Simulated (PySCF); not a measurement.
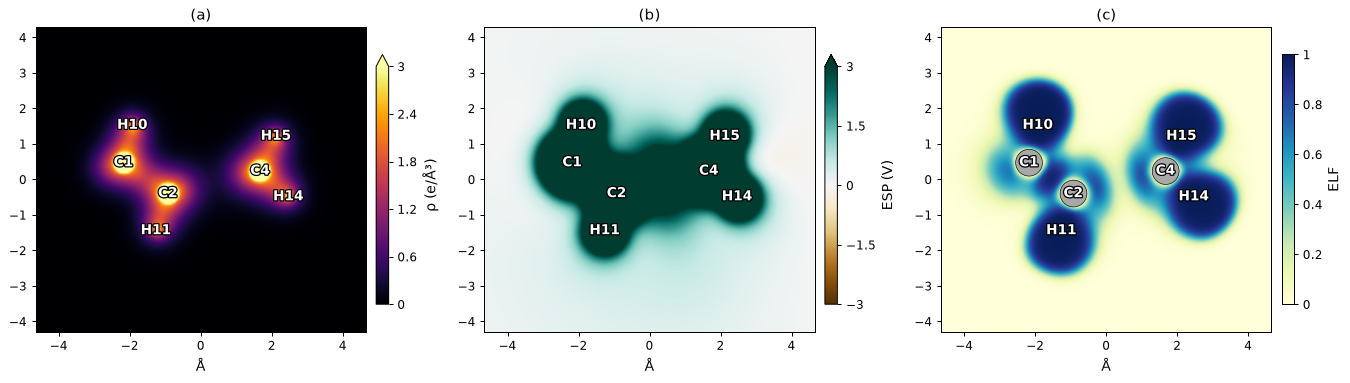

Figure 1: C4H11ClSi2. (a) total electron density; (b) electrostatic potential; (c) electron localisation function on the plane of atoms H14, C4 and H15. Grey discs cover the atomic cores in the ELF map.

Geometry: GFN2-xTB.

Computed with PBE0/pcSseg-1, SCF density, gas phase, non-relativistic (PySCF 2.14.0).

```xyz
18

C     0.6860    2.1289   -0.6575
C     0.2541    0.9880    0.2553
Si    1.6615   -0.1258    0.9626
C     0.7679   -1.6338    0.1786
Si   -0.5840   -0.5223   -0.5980
C    -2.3360   -0.8893    0.0691
Cl   -2.8996   -2.4193   -0.6526
H     1.2597    2.8718   -0.1049
H    -0.1765    2.6278   -1.0976
H     1.3091    1.7567   -1.4676
H    -0.3653    1.4131    1.0484
H     1.7612   -0.1454    2.4233
H     2.9743    0.1487    0.3778
H     0.3954   -2.3578    0.8985
H     1.3656   -2.1916   -0.5359
H    -0.6571   -0.4837   -2.0605
H    -2.3576   -1.0283    1.1469
H    -3.0675   -0.1312   -0.1975
```

Interpret the plot.

Answer. Atoms in the plane: C and H. C–C (1.52 Å): ρ at the midpoint is about 1.6 e/Å³; the ELF peaks at about 0.95 between the atoms; a shared electron pair. C–H (1.09 Å): ρ at the midpoint is about 1.9 e/Å³; the ELF climbs to about 1 towards the hydrogen, as it does in any bond to H; a covalent bond by its length. The potential has no marked negative region in this plane.

Cost: the PBE0/pcSseg-1 NMR shielding run behind this (18 atoms in its input) needed 77 s of wall time on one thread of Arm Neoverse N1, with a peak memory of 0.92 GiB. The host was shared with other jobs, which can slow a run.
